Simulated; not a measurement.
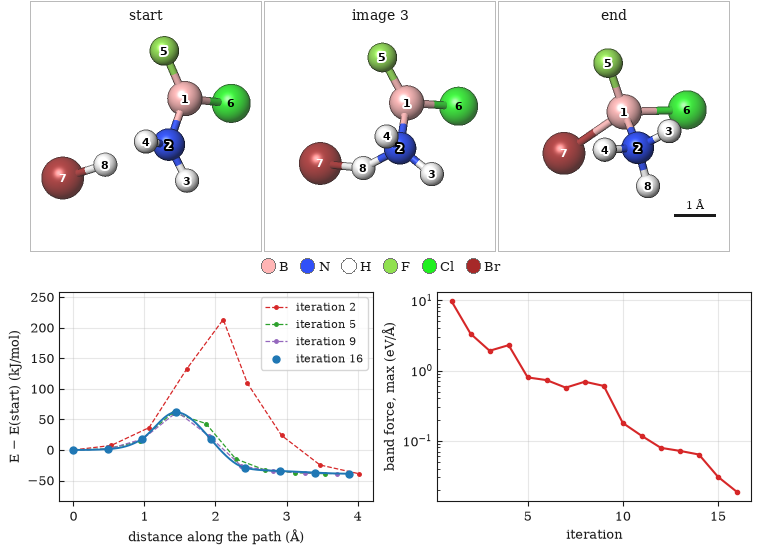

A nudged-elastic-band calculation for BNH3BrClF. Images are numbered from 0 (start) to 8 (end). The plot follows the band through its iterations. Style: ball-and-stick. Shown from a free direction.

The calculation used an electronic-structure code, RKS B3LYP-D4/def2-SVP. Run with 7 movable images; climbing image; force threshold 0.03 eV/Å; iteration limit 60; starting path through a guess of the saddle point.

Question: Judge this run.

Answer: The result is final at these settings. The band converged in 16 iterations. The largest component of the band force went from 9.7 to 0.019 eV/Å. The climbing image converged on the top of the path. Its vibrational analysis gives one imaginary mode (727i cm⁻¹), as a transition state must have. The first iteration put the highest image at 373.6 kJ/mol. The highest point, image 3, lies 61.7 kJ/mol above the start and 100.6 kJ/mol above the end; the end is at −38.9 kJ/mol relative to the start.

Wall-clock times: B3LYP-D4/def2-SVP vibrational analysis, 2.7 min; B3LYP-D4/def2-SVP path search (8 atoms), 9.8 min. They ran on 2 threads of Arm Neoverse N1. Each time covers all that its run computed. The hosts were shared with other jobs. The program was a development build.
